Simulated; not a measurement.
## Electronic structure of AlPF (slab) in real space

```
Al P F
1.0
     3.92686    0.00000    0.00000
    -1.96343    3.40076    0.00000
     0.00000    0.00000   17.00177
Al P F
1 1 1
Direct
  0.33333 0.66667 0.23527
  0.66667 0.33333 0.23537
  0.66667 0.33333 0.40172
```

Not relaxed (largest force 1.2 eV/Å); spin-polarised.

Theory: DFT PBE+D3(BJ), scalar-relativistic, plane waves, PAW.

Core electrons are frozen (PAW), and the valence fields are smoothed inside the atomic spheres.

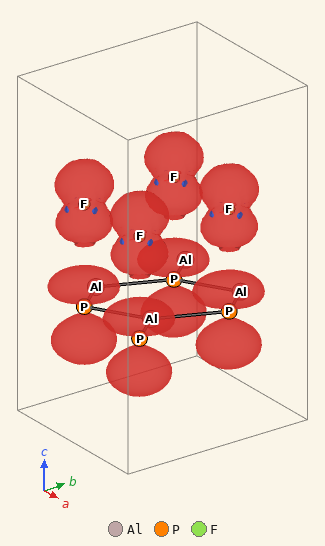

Figure 1. Isosurfaces of the spin density (up minus down) at +0.02 (red) and −0.02 e/Å³ (blue), seen slightly off an axis. Sticks mark near contacts.

Question: Describe the spin distribution.

Answer: The spin density sits on F: +0.7 μB in one cell of 3 atoms, with smaller moments on P (up to +0.11 μB): a single local moment. The cell of the calculation (3 atoms) carries 1.0 μB of net spin moment.

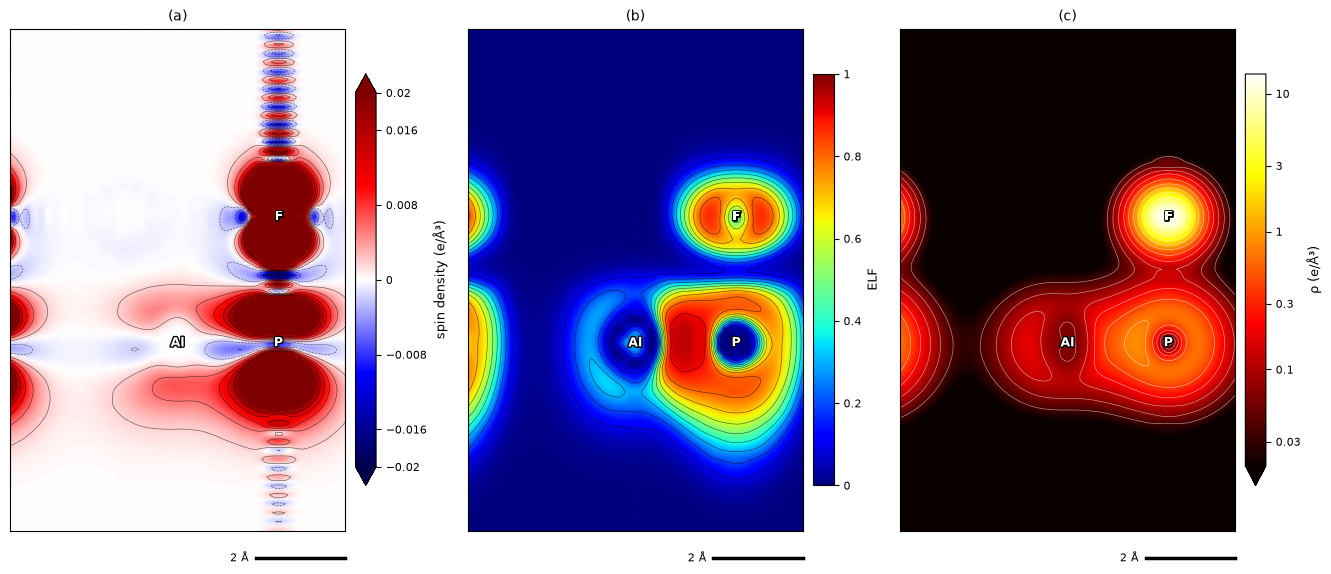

Figure 2. (a) spin density (up minus down); (b) ELF; (c) valence electron density on the (110) plane of the calculation cell, a cut from vacuum to vacuum.

Question: Interpret the plot.

Answer:
- The plane passes through Al, P and F nuclei.
- Al–P (2.27 Å): ρ is about 0.6 e/Å³ halfway; the ELF peaks at about 0.95 between the atoms, as expected for localised, covalent bonding.
- P–F (2.83 Å): the density is about 0.14 e/Å³ at the midpoint, with its minimum of 0.12 e/Å³ about 1.7 Å from P; the ELF peaks at about 0.80 in the valence shell of P, 0.8 Å from its nucleus, and drops to about 0.10 between the two atoms; no localised pair shows between them.
- The density dies away to nearly zero in the vacuum.
- The ELF also peaks beside P, away from the bonds: non-bonding electrons, paired or unpaired.

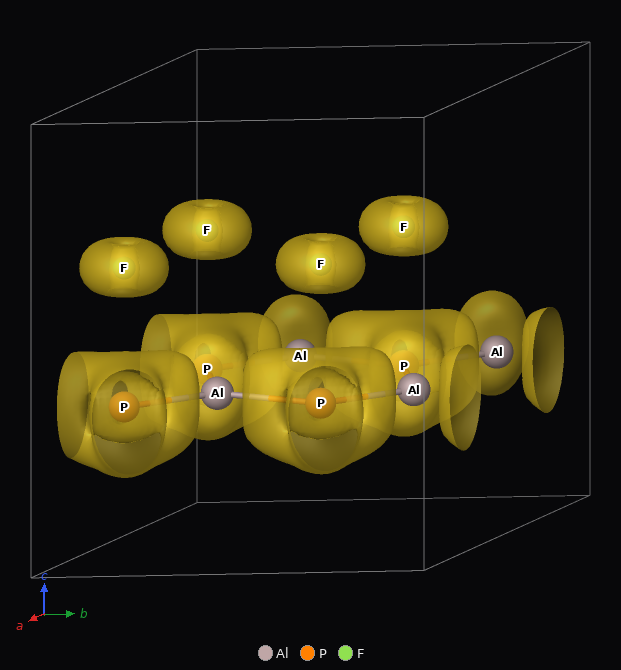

Figure 3. Isosurface of the ELF at 0.75 (yellow), seen at an oblique angle. Core shells and regions of very low density are left out. Sticks mark near contacts.

Question: Where are the electrons localised?

Answer: At this value the surface marks out one region on P in which the atom's valence shell and bonds are merged and one region wrapped around F (its valence shell), counted in one cell of 3 atoms. Counts are for one cell; the picture repeats the cell along the surface.

Question: Does the calculation give a band gap?

Answer: It is gapped, with a Kohn–Sham gap of 0.39 eV on the k-point mesh (the band edges may lie off the mesh, which would make the gap smaller).

The PBE+D3(BJ) single point behind this (3 atoms in its input) took 16 s on one thread of Arm Neoverse V2, with a peak memory of 0.42 GiB. Command: `dft run input.yaml --threads 1 --pin off --max-ram 3072MiB --backend cpu --events-out ev --progress --plain --runs-dir out`. The host was shared with other jobs. The program was a development build.
